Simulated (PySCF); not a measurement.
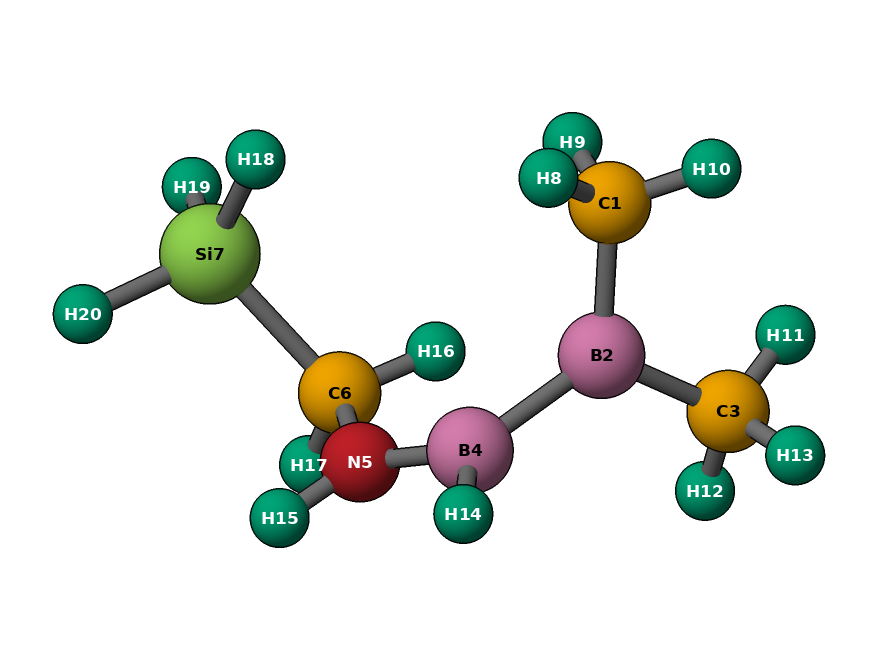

Computed geometry: GFN2-xTB optimisation. No frequency run is at hand to confirm it as a minimum. Properties computed with GIAO PBE0/pcSseg-1 NMR shielding, non-relativistic, gas phase (PySCF 2.14.0). Principal shieldings σ11 ≤ σ22 ≤ σ33, span Ω = σ33 − σ11, skew κ = 3(σiso − σ22)/Ω.

Give the shielding tensors of the Si atoms.

```tsv
atom	σ11	σ22	σ33	σiso	Ω	κ
Si7	379.8	409.2	465.2	418.0	85.4	0.31
```

Shieldings and span in ppm.

The geometry is semi-empirical. Around B, Si such bond lengths and angles can be off by a tenth of an ångström or more and by several degrees, and values that hang on the shape move with them.

Run time: the PBE0/pcSseg-1 NMR shielding run behind this (20 atoms in its input) needed 63 s (wall time) on one thread of Intel Xeon at 2.7 GHz, with a peak memory of 0.85 GiB. The host was shared with other jobs, which can slow a run.
